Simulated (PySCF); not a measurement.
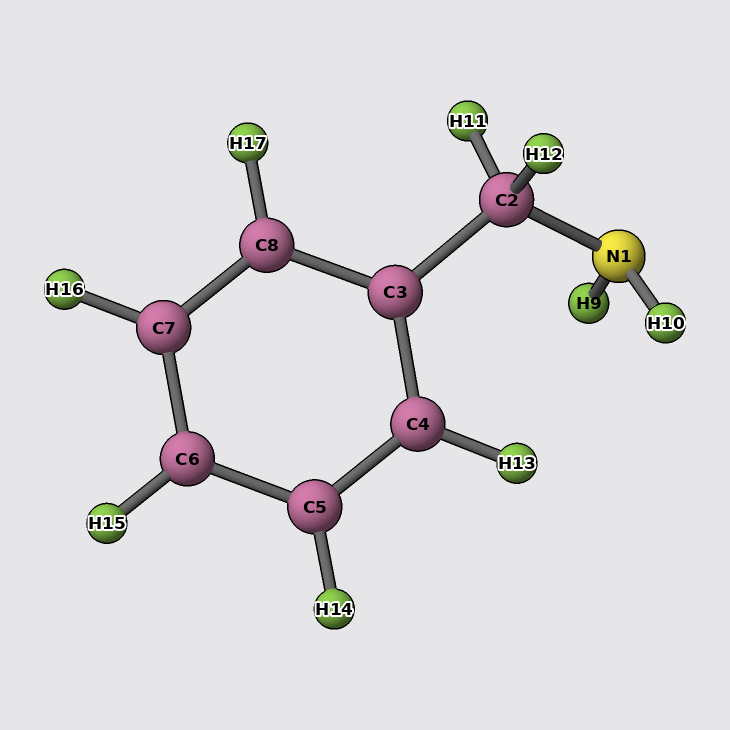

The questions are on isotropic NMR shieldings of the C atoms. Geometry: an end point of a reaction path computed with GFN2-xTB. Level of theory: GIAO PBE0/pcSseg-1 NMR shielding, non-relativistic, gas phase (PySCF 2.14.0).

Give the isotropic NMR shieldings of the C atoms atom by atom.

| atom | σ (ppm) |
| --- | --- |
| C2 | 135.4 |
| C3 | 35.3 |
| C4 | 58.2 |
| C5 | 52.5 |
| C6 | 55.2 |
| C7 | 53.1 |
| C8 | 54.6 |

Cost: the PBE0/pcSseg-1 NMR shielding run behind this (17 atoms in its input) needed 75 s (wall time) on one thread (processor not recorded).
